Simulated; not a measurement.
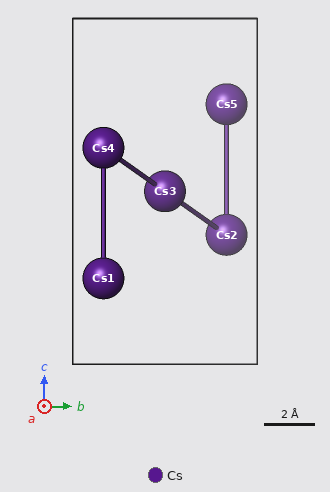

The structure as given in the input (ball-and-stick view of the cell of the calculation, with the vacuum cut short, along the a axis; atoms are numbered from 1 in the order of the input). An atom can appear more than once, as a periodic image. Near neighbours in the periodic cell (some may lie outside the picture): Cs has 4 Cs at 5.33 Å; Cs has 7 Cs at 5.33 Å; Cs has 6 Cs at 5.33 Å.

**Run report: Cs, single-point calculation**

The run: single-point calculation of Cs (slab, 5 atoms in the cell). Method and program: DFT, PBE, dispersion d3bjatm, all-electron LAPW, no spin polarisation.

Figures and captions count atoms from 1; the log counts them from 0 in places.

## The input
```yaml
crystal:
  lattice:
    - [8.7035116222, 0.0, 0.0]
    - [-4.3517558111, 7.537462167, 0.0]
    - [0.0, 0.0, 27.1064]
  atoms:
    - { symbol: Cs, position: [0.833333333, 0.166666667, 0.3689167969] }
    - { symbol: Cs, position: [0.166666667, 0.833333333, 0.4344583982] }
    - { symbol: Cs, position: [0.5, 0.5, 0.5] }
    - { symbol: Cs, position: [0.833333333, 0.166666667, 0.5655416018] }
    - { symbol: Cs, position: [0.166666667, 0.833333333, 0.6310832031] }
kpoints:
  mp_grid: { grid: [6, 6, 1], shift: [0.5, 0.5, 0.0] }
scf:
  occupations: { method: gaussian, width: 0.01 }
hamiltonian:
  xc: pbe
  pseudopotentials: { kind: all_electron, lapw: { basis_error: 0.001 } }
  dispersion: d3bjatm
output:
  forces: true
  stress: true
  eigenvalues: true
  populations: true
efield:
  axis: 3
  amplitude: 0
  dipole_correction: true
```

Run on 2 threads of Arm Neoverse V2, 24 GiB of memory available, shared host.

Run as:
```bash
dft run input.yaml --threads 2 --pin off --max-ram 4096MiB --backend cpu --events-out ev --progress --plain --runs-dir out
```

## Output
```
Warning: crystal.symmetry: narrowed to the stabiliser of the k-point mesh — unitary ops 6 → 2; excluded 4 operations that carry a point of the 6×6×1 mesh (shift [0.5, 0.5, 0]) off the mesh (the run samples exactly the mesh kpoints.mp_grid names, as under crystal.symmetry.detect: false, and its converged state has the mesh's symmetry, not the crystal's; ε∞, the Born charges and the force constants of a linear response (`dielectric:` by the response, `phonons.method: dfpt`) are averaged over those of the crystal's operations that the state keeps within a tolerance, where `mesh_tensors`, `unaveraged_element` or `gamma_mean_max_change_ev_ang2` stands beside them; a row that `dielectric.field_direction` solves alone is averaged likewise, with nothing beside; a Γ-centred mesh of equal divisions is mapped onto itself by every operation and keeps the whole group, as does a half-shifted one under kpoints.further_shifts: images)
Cs: projections on atomic orbitals take those of the free atom 1s2 2s2 2p6 3s2 3p6 3d10 4s2 4p6 4d10 5s2 5p6 6s1, of charge +0.00 (hamiltonian.pseudopotentials.projection_atoms)
LAPW: plane waves up to 3.404 Å⁻¹, error target 1.0e-3 eV per atom; small_component_spin mean_spin; Cs in spheres of 2.665 Å, 19 of its electrons in bands, Dirac shells [] (how accurate: hamiltonian.pseudopotentials.lapw.basis_error, Limitations)
Engine: dft, aarch64-unknown-linux-gnu
Pseudopotentials: kind: all_electron
Pseudopotential: Cs, LAPW, valence charge 19, lapw/all_electron/scalar/gaussian/Cs, Koelling and Harmon's equation, gaussian nucleus
Functional definition: PBE
  parameter kappa = 0.804
  parameter beta = 0.06672455060314922
  exchange = pbe_x(kappa = kappa, mu = beta*pi^2/3)
  correlation = pbe_c(beta = beta)
Crystal: 5 atoms, lattice volume = 1778.245 Å³
Basis set: ecut = 44.14161613845889 eV, 1181 PW (Γ), exchange–correlation at level 2
Bands: 57, of which v1, the nominal top of the filled ones, is band 48 counted from 1 (47 counted from 0)
Symmetry: 2 space group operations
k-points: 12 of 36 (time reversal used)
Non-local potential: Cs, projectors of the file, none
Initial density: superposition of atomic densities (neutral atoms: chi_scale 0, normalization atom)
Initial wavefunctions: plane waves of lowest kinetic energy (no species holds an atomic orbital)
Functional: x = pbe(κ = 0.804, μ = 0.2195149727645171), c = pbe(β = 0.06672455060314922)
iter 1 solved again at ethr=1.28e-3 eV; its pass at ethr=1.00e-1 eV (dr2=1.21e0 eV) is discarded
SCF iter   1: F=—  HF=-1059427.574098 eV  |F-HF|=—  |Δ(HF+E_count)|=         —  Δρ=1.54e-3  dr2=1.21e0  ethr=1.28e-3  p=0.000 e·Å  D=5.43e-15 V/Å  ΔV_dip=-0.00 eV  dr2_dipole=1.08e-8  V_vac-E_F(+/−)=2.83/2.83 eV  ⟨swp⟩=4.0  Hψ=4322  notcnv=0
efield: sawtooth ramp at fractional position 0.9500 (placed from the atoms, in the widest stretch of the axis that holds none; the zero of the levels goes with the place), width 0.1000; the density the first Hamiltonian is built on has a dipole p = 0.000 e·Å; the dipole correction subtracts the counter field D = 1.42e-15 V/Å, which shifts the + side's vacuum level by -0.00 eV against the − side's; the planar-averaged density in the ramp window peaks in size at 1.6e-6 e/Å³
preconditioner: auto → LDOS  [insulator: Δε(μ)=0.016 eV  Ē_g=1.538 eV  σ=0.010 eV  W_gap=0.56  n_scr=140 (ndim 8)  ℏωp=2.0 eV  f_vac=0.616  D(μ)=17.83/eV (n_scr^D=64)  ε∞_Penn≈2.6  β→1.0]
iter 2 solved again at ethr=1.05e-4 eV; its pass at ethr=1.27e-3 eV (dr2=1.00e-1 eV) is discarded
SCF iter   2: F=—  HF=-1059427.343258 eV  |F-HF|=—  |Δ(HF+E_count)|=   2.31e-1  Δρ=1.00e-3  dr2=1.00e-1  ethr=1.05e-4  p=0.000 e·Å  D=9.17e-6 V/Å  ΔV_dip=-0.00 eV  dr2_dipole=7.52e-8  V_vac-E_F(+/−)=2.13/2.13 eV  ⟨swp⟩=3.0  Hψ=3801  notcnv=0  defer=1
SCF iter   3: F=—  HF=-1059427.381995 eV  |F-HF|=—  |Δ(HF+E_count)|=   3.87e-2  Δρ=4.35e-4  dr2=1.01e-1  ethr=1.05e-4  p=0.000 e·Å  D=2.78e-7 V/Å  ΔV_dip=-0.00 eV  dr2_dipole=6.84e-12  V_vac-E_F(+/−)=2.25/2.25 eV  ⟨swp⟩=4.2  Hψ=2530  notcnv=0
SCF iter   4: F=—  HF=-1059427.366267 eV  |F-HF|=—  |Δ(HF+E_count)|=   1.57e-2  Δρ=1.65e-4  dr2=1.38e-2  ethr=1.05e-4  p=0.000 e·Å  D=1.03e-6 V/Å  ΔV_dip=-0.00 eV  dr2_dipole=9.71e-11  V_vac-E_F(+/−)=2.15/2.15 eV  ⟨swp⟩=3.2  Hψ=2212  notcnv=0
SCF iter   5: F=—  HF=-1059427.365488 eV  |F-HF|=—  |Δ(HF+E_count)|=         —  Δρ=7.30e-5  dr2=1.64e-3  ethr=1.45e-5  p=0.000 e·Å  D=5.30e-7 V/Å  ΔV_dip=-0.00 eV  dr2_dipole=3.18e-11  V_vac-E_F(+/−)=2.06/2.06 eV  ⟨swp⟩=4.2  Hψ=2524  notcnv=0  defer=1
the basis was enlarged: its passes take 1.3 MiB over the memory plan, 2 of 2 planned eigensolver slots
SCF iter   6: F=—  HF=-1059427.365554 eV  |F-HF|=—  |Δ(HF+E_count)|=   6.60e-5  Δρ=3.90e-5  dr2=2.34e-4  ethr=1.73e-6  p=0.000 e·Å  D=5.48e-7 V/Å  ΔV_dip=-0.00 eV  dr2_dipole=1.12e-10  V_vac-E_F(+/−)=2.02/2.02 eV  ⟨swp⟩=3.5  Hψ=2390  notcnv=0  defer=1
SCF iter   7: F=—  HF=-1059427.365567 eV  |F-HF|=—  |Δ(HF+E_count)|=   1.28e-5  Δρ=2.53e-5  dr2=7.49e-5  ethr=2.46e-7  p=-0.000 e·Å  D=-5.22e-9 V/Å  ΔV_dip=0.00 eV  dr2_dipole=3.52e-12  V_vac-E_F(+/−)=2.01/2.01 eV  ⟨swp⟩=3.6  Hψ=2274  notcnv=0
SCF iter   8: F=—  HF=-1059427.365593 eV  |F-HF|=—  |Δ(HF+E_count)|=   2.59e-5  Δρ=1.53e-5  dr2=3.04e-5  ethr=7.89e-8  p=-0.000 e·Å  D=-8.02e-8 V/Å  ΔV_dip=0.00 eV  dr2_dipole=5.07e-12  V_vac-E_F(+/−)=2.00/2.00 eV  ⟨swp⟩=3.1  Hψ=2275  notcnv=0
SCF iter   9: F=—  HF=-1059427.365596 eV  |F-HF|=—  |Δ(HF+E_count)|=   3.21e-6  Δρ=8.84e-6  dr2=1.01e-5  ethr=3.20e-8  p=-0.000 e·Å  D=-9.96e-8 V/Å  ΔV_dip=0.00 eV  dr2_dipole=5.52e-13  V_vac-E_F(+/−)=2.00/2.00 eV  ⟨swp⟩=3.0  Hψ=2261  notcnv=0
SCF iter  10: F=—  HF=-1059427.365600 eV  |F-HF|=—  |Δ(HF+E_count)|=   3.64e-6  Δρ=3.21e-6  dr2=1.10e-6  ethr=1.06e-8  p=0.000 e·Å  D=1.10e-7 V/Å  ΔV_dip=-0.00 eV  dr2_dipole=6.75e-12  V_vac-E_F(+/−)=2.01/2.01 eV  ⟨swp⟩=3.3  Hψ=2267  notcnv=0
SCF iter  11: F=—  HF=-1059427.365600 eV  |F-HF|=—  |Δ(HF+E_count)|=   4.50e-7  Δρ=1.70e-6  dr2=2.15e-7  ethr=1.15e-9  p=-0.000 e·Å  D=-1.54e-8 V/Å  ΔV_dip=0.00 eV  dr2_dipole=2.37e-12  V_vac-E_F(+/−)=2.01/2.01 eV  ⟨swp⟩=3.0  Hψ=2260  notcnv=0
SCF iter  12: F=-1059427.365601 eV  HF=-1059427.365601 eV  |F-HF|=1.18e-7  |Δ(HF+E_count)|=   4.75e-7  Δρ=7.23e-7  dr2=4.32e-8  ethr=2.27e-10  p=0.000 e·Å  D=3.17e-8 V/Å  ΔV_dip=-0.00 eV  dr2_dipole=8.17e-14  V_vac-E_F(+/−)=2.01/2.01 eV  ⟨swp⟩=3.9  Hψ=2273  notcnv=0
SCF 1 converged in 12 iterations: F = -1059427.365601 eV  dr2 = 4.32e-8
```

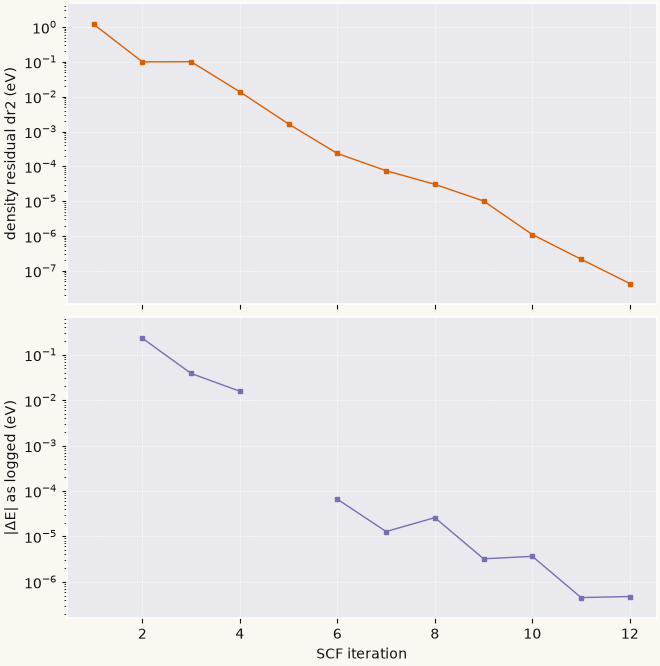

Convergence of the self-consistent field: density residual dr2 and size of the energy change against the SCF iteration. The residual falls almost steadily, with no more than small rises.

```
SCF converged after 12 iterations
Free energy (F): -1059427.365601 eV
Harris-Foulkes:  -1059427.365601 eV  (|F-HF|=1.18e-7)
Internal energy: -1059427.365043 eV  (E = F + TS)
E sigma→0 (E₀):  -1059427.365322 eV
Entropy (-TS):   -0.000558 eV (-0.112 meV/atom)
Fermi energy:    -0.248918 eV
Dipole field:    D = 0.000000 V/Å  (p = 0.000000 e·Å, saw-weighted, corrected)
Work function:   Φ+ = 2.0059 eV   Φ− = 2.0059 eV
Levels:          The Fermi level and band energies are counted from a zero that moves with the ramp; work functions are not
--- Per-component energies (eV) ---
  E_band       = -4169.185757
  E_kinetic    = 1126253.289809
  E_xc         = -26197.701056
  E_efield     = 0.000000  (sawtooth field / dipole correction)
  E_electrostatic = -2159482.687639  (all electrons and nuclei)
  E_disp       = -0.266157  (pairwise vdW)
  E_smearing   = -0.000558  (= −TS)
  E_closure    = 0.000000  (closes the sum)
  E_atoms      = -1059423.565825  (free atoms, spherical and without spin; not in F)
  Σ components = -1059427.365601   (vs F -1059427.365601, Δ=0.00e0)
  Basis errors (estimates in eV, not in F): energy 3.9e-4 per atom: plane waves 3.5e-4 (2.1e-4 summed), levels above the bands 0.0e0, relativity 6.0e-8, radial functions 3.8e-5, core shells 2.0e-9; eigenvalues (radial functions only) 7.5e-7; not estimated: angular momenta, meshes, grids; target (lapw.basis_error) 1.0e-3; muffin-tin radii Cs 2.665 Å
--- Forces (eV/Å), atoms counted from 1 ---
  atom   1  Cs     0.00601356    -0.00347193     0.03776343
  atom   2  Cs    -0.00096919     0.00055956     0.00911654
  atom   3  Cs    -0.00000001     0.00000001    -0.00000001
  atom   4  Cs     0.00096918    -0.00055956    -0.00911655
  atom   5  Cs    -0.00601352     0.00347191    -0.03776350
  max |Σ_I F_I| component: 9.32e-8 eV/Å
--- Stress (GPa, compression-positive) ---
       -0.067367       0.004948      -0.003541
        0.004948      -0.061653       0.002044
       -0.003541       0.002044      -0.027077
  P = ⅓ Tr σ = -0.0520 GPa (-0.520 kbar)
--- Band table (eV; the first three rows and the last of 12) ---
  k-point 0: bands = ["-71.9381", "-71.9381", "-71.9379", "-71.9379", "-71.9376", "-71.9376", "-71.9372", "-71.9372", "-71.9372", "-71.9372", "-71.6969", "-71.6969", "-71.6968", "-71.6968", "-71.6968", "-71.6968", "-71.6967", "-71.6967", "-71.6967", "-71.6967", "-71.6584", "-71.6583", "-71.6573", "-71.6571", "-71.6569", "-24.4499", "-24.4499", "-24.2178", "-24.2172", "-24.1743", "-11.2583", "-11.2582", "-11.2474", "-11.2469", "-11.2462", "-11.2458", "-11.0391", "-11.0370", "-11.0308", "-11.0276", "-11.0184", "-11.0159", "-10.9755", "-10.9549", "-10.9534", "-1.5346", "-0.7376", "0.1680", "0.3222", "0.4761", "0.5927", "0.7862", "0.8062", "0.8764", "0.9708", "1.0989", "1.1632"]
  k-point 1: bands = ["-71.9381", "-71.9381", "-71.9379", "-71.9379", "-71.9376", "-71.9376", "-71.9372", "-71.9372", "-71.9372", "-71.9372", "-71.6969", "-71.6969", "-71.6968", "-71.6968", "-71.6968", "-71.6968", "-71.6967", "-71.6967", "-71.6967", "-71.6967", "-71.6584", "-71.6583", "-71.6573", "-71.6571", "-71.6569", "-24.4499", "-24.4499", "-24.2177", "-24.2173", "-24.1744", "-11.2590", "-11.2587", "-11.2482", "-11.2467", "-11.2465", "-11.2453", "-11.0425", "-11.0410", "-11.0297", "-11.0247", "-11.0177", "-11.0127", "-10.9714", "-10.9595", "-10.9523", "-1.3015", "-0.5531", "-0.1324", "0.1527", "0.3010", "0.5642", "0.6486", "0.8121", "0.8683", "1.0030", "1.1136", "1.2165"]
  k-point 2: bands = ["-71.9381", "-71.9381", "-71.9379", "-71.9379", "-71.9376", "-71.9376", "-71.9372", "-71.9372", "-71.9372", "-71.9372", "-71.6969", "-71.6969", "-71.6968", "-71.6968", "-71.6968", "-71.6968", "-71.6967", "-71.6967", "-71.6967", "-71.6967", "-71.6584", "-71.6583", "-71.6573", "-71.6571", "-71.6569", "-24.4499", "-24.4499", "-24.2175", "-24.2174", "-24.1745", "-11.2596", "-11.2590", "-11.2488", "-11.2471", "-11.2460", "-11.2452", "-11.0436", "-11.0427", "-11.0295", "-11.0237", "-11.0177", "-11.0108", "-10.9707", "-10.9606", "-10.9513", "-0.9158", "-0.6553", "-0.2910", "0.0483", "0.0993", "0.5806", "0.6832", "0.7612", "0.7633", "1.1169", "1.1527", "1.2792"]
  k-point 11: bands = ["-71.9381", "-71.9381", "-71.9379", "-71.9379", "-71.9376", "-71.9376", "-71.9372", "-71.9372", "-71.9372", "-71.9372", "-71.6969", "-71.6969", "-71.6968", "-71.6968", "-71.6968", "-71.6968", "-71.6967", "-71.6967", "-71.6967", "-71.6967", "-71.6584", "-71.6583", "-71.6573", "-71.6571", "-71.6569", "-24.4499", "-24.4499", "-24.2176", "-24.2174", "-24.1745", "-11.2592", "-11.2589", "-11.2487", "-11.2469", "-11.2461", "-11.2456", "-11.0428", "-11.0416", "-11.0317", "-11.0240", "-11.0156", "-11.0110", "-10.9748", "-10.9590", "-10.9501", "-1.0381", "-0.5418", "-0.3637", "0.1086", "0.1945", "0.5474", "0.6117", "0.7926", "0.9333", "0.9728", "1.1240", "1.2618"]
--- Löwdin populations: 5 sites ---
  site symbol       q [e]
     0     Cs     54.9712
     1     Cs     54.9633
     2     Cs     54.9143
     3     Cs     54.9633
     4     Cs     54.9712
  spilling = 0.000788 (of n_electrons = 275.000000)
```

## File populations.tsv
```
# site	symbol	l	j	q
# orbitals = lowdin
# n_electrons = 275.000000
# spilling = 0.000788
# projection_atom_Cs: 1s2 2s2 2p6 3s2 3p6 3d10 4s2 4p6 4d10 5s2 5p6 6s1
0	Cs	0_1S	-	2.000000
0	Cs	0_2S	-	1.999999
0	Cs	0_3S	-	1.999985
0	Cs	0_4S	-	1.999830
0	Cs	0_5S	-	1.996635
0	Cs	0_6S	-	0.978388
0	Cs	1_2P	-	6.000000
0	Cs	1_3P	-	6.000000
0	Cs	1_4P	-	5.999988
0	Cs	1_5P	-	5.996425
0	Cs	2_3D	-	10.000000
0	Cs	2_4D	-	9.999997
1	Cs	0_1S	-	2.000000
1	Cs	0_2S	-	1.999998
1	Cs	0_3S	-	1.999974
1	Cs	0_4S	-	1.999701
1	Cs	0_5S	-	1.994131
1	Cs	0_6S	-	0.973211
1	Cs	1_2P	-	6.000000
1	Cs	1_3P	-	6.000000
1	Cs	1_4P	-	5.999987
1	Cs	1_5P	-	5.996263
1	Cs	2_3D	-	10.000000
1	Cs	2_4D	-	9.999996
2	Cs	0_1S	-	2.000000
2	Cs	0_2S	-	1.999998
2	Cs	0_3S	-	1.999978
2	Cs	0_4S	-	1.999742
2	Cs	0_5S	-	1.994913
2	Cs	0_6S	-	0.922736
2	Cs	1_2P	-	6.000000
2	Cs	1_3P	-	6.000000
2	Cs	1_4P	-	5.999989
2	Cs	1_5P	-	5.996986
2	Cs	2_3D	-	10.000000
2	Cs	2_4D	-	9.999996
3	Cs	0_1S	-	2.000000
3	Cs	0_2S	-	1.999998
3	Cs	0_3S	-	1.999974
3	Cs	0_4S	-	1.999701
3	Cs	0_5S	-	1.994131
3	Cs	0_6S	-	0.973211
3	Cs	1_2P	-	6.000000
3	Cs	1_3P	-	6.000000
3	Cs	1_4P	-	5.999987
3	Cs	1_5P	-	5.996263
3	Cs	2_3D	-	10.000000
3	Cs	2_4D	-	9.999996
4	Cs	0_1S	-	2.000000
4	Cs	0_2S	-	1.999999
4	Cs	0_3S	-	1.999985
4	Cs	0_4S	-	1.999830
4	Cs	0_5S	-	1.996635
4	Cs	0_6S	-	0.978388
4	Cs	1_2P	-	6.000000
4	Cs	1_3P	-	6.000000
4	Cs	1_4P	-	5.999988
4	Cs	1_5P	-	5.996425
4	Cs	2_3D	-	10.000000
4	Cs	2_4D	-	9.999997
```

## Key numbers

| quantity | value |
| --- | --- |
| outcome | converged |
| electrons in bands (core shells apart) | 95 |
| free energy | −1059427.3656 eV |
| Fermi energy | −0.249 eV |
| largest force (length of the vector) | 0.038 eV/Å |
| wall time | 27 s (CPU time 54 s) |
| peak memory | 0.43 GiB |

Settings chosen away from the usual ones: scf.occupations.method = "gaussian", scf.occupations.width = 0.01, kpoints.mp_grid.shift = [0.5, 0.5, 0.0], hamiltonian.dispersion = "d3bjatm". The program warns: the k-point mesh lowers the symmetry that the run can use.
